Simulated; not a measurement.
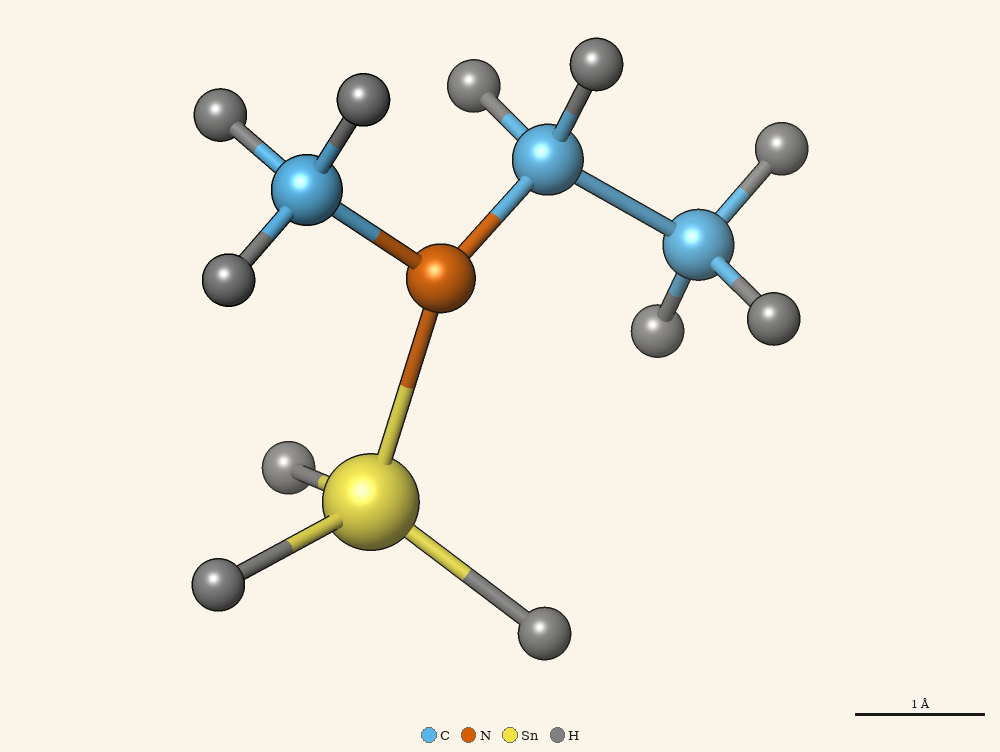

The structure as it stands in the input.

Input:

```yaml
crystal:
  periodic: [false, false, false]
  atoms:
    - {symbol: C, position_ang: [-0.002480, 1.995748, -0.043252]}
    - {symbol: C, position_ang: [0.858614, 0.751894, -0.001536]}
    - {symbol: N, position_ang: [0.149461, -0.447744, -0.388799]}
    - {symbol: C, position_ang: [1.033575, -1.589913, -0.435653]}
    - {symbol: Sn, position_ang: [-1.698888, -0.794000, 0.394215]}
    - {symbol: H, position_ang: [-0.467849, 2.113395, -1.024432]}
    - {symbol: H, position_ang: [0.599544, 2.883120, 0.162545]}
    - {symbol: H, position_ang: [-0.797663, 1.969518, 0.709435]}
    - {symbol: H, position_ang: [1.314010, 0.656115, 1.002174]}
    - {symbol: H, position_ang: [1.700963, 0.880679, -0.697687]}
    - {symbol: H, position_ang: [1.833522, -1.412904, -1.167159]}
    - {symbol: H, position_ang: [0.495569, -2.486365, -0.753122]}
    - {symbol: H, position_ang: [1.523701, -1.813476, 0.528011]}
    - {symbol: H, position_ang: [-2.051070, -2.401324, -0.054746]}
    - {symbol: H, position_ang: [-2.812811, 0.299506, -0.290311]}
    - {symbol: H, position_ang: [-1.701300, -0.626847, 2.104617]}
basis:
  gaussian: {orbitals: def2-SVP}
hamiltonian: {xc: {name: r2SCAN}, dispersion: d3bjatm}
md: {timestep: 1 fs, n_steps: 30, ensemble: nvt_langevin, temperature: 700, initial_velocities: maxwell_boltzmann, friction: 0.01, seed: 739}
```

Command:

```sh
dft run in.yaml --threads 4 --pin off --events-out ev --progress --plain --max-ram 11315MiB
```

What the program printed (its end):

```
mean field -10605.25439309 eV, -389.7359104464 hartree, gradient 2.7e-5 eV, S^2 0.000000; 1 other end points of the search recorded, 0 dependent functions left out
the calculation of the forces begins
reference -10605.25440614 eV, -389.7359109262 hartree; 29, 29 occupied and 108, 108 virtual orbitals, 1575 factors
md step    30: t =    30.00 fs  T =   266.7 K  F+E_penalty+E_count = -10605.36146759 eV  E_kin = 0.551570 eV  (32 SCF iters, 3 dispersion substeps)
Total energy: -10605.36148064 eV, -389.7398458414 hartree
Atom 0 at    -0.116802     2.039922    -0.210967 Å, force    -0.111589    -0.677496     0.831259 eV/Å
Atom 1 at     0.761075     0.833808    -0.119670 Å, force     3.732005    -1.127049    -0.380322 eV/Å
Atom 2 at     0.225067    -0.479326    -0.465559 Å, force    -1.714484    -0.767732     0.834124 eV/Å
Atom 3 at     0.984313    -1.724888    -0.269543 Å, force     1.426941    -0.248640    -1.824954 eV/Å
Atom 4 at    -1.651055    -0.794567     0.410249 Å, force    -0.715545     0.548746    -0.265502 eV/Å
Atom 5 at    -0.682998     1.911628    -1.148904 Å, force     0.049352     0.764715    -0.013587 eV/Å
Atom 6 at     0.680683     2.815840    -0.178339 Å, force    -1.171720     0.448947    -0.202838 eV/Å
Atom 7 at    -0.814468     2.079757     0.652505 Å, force     0.117232     0.495985    -0.296920 eV/Å
Atom 8 at     1.426406     0.850621     0.870683 Å, force    -1.221978    -0.073980    -1.429441 eV/Å
Atom 9 at     1.500342     1.099031    -0.975793 Å, force    -0.221212    -0.765624     1.148282 eV/Å
Atom 10 at     2.034687    -1.495124    -0.726248 Å, force    -1.156367    -0.684324     1.136548 eV/Å
Atom 11 at     0.582031    -2.554158    -0.967208 Å, force     0.248867     1.188478     0.701680 eV/Å
Atom 12 at     1.044933    -2.284998     0.741507 Å, force     0.146516     1.278855    -0.675922 eV/Å
Atom 13 at    -2.352801    -2.380406    -0.016306 Å, force     0.422265     0.837729     0.122349 eV/Å
Atom 14 at    -2.678245     0.632211    -0.039233 Å, force     0.429405    -1.094470     0.247761 eV/Å
Atom 15 at    -1.242152    -0.688724     2.087610 Å, force    -0.259689    -0.124140     0.067483 eV/Å
Dipole moment:    -0.004549    -0.031254     0.058218 e Å
```

Self-consistency was reached.

Cost: a run of the calculation behind this (16 atoms in its input) took 81 s on 4 threads of Arm Neoverse V2. The host was shared with other jobs. The program was a development build.
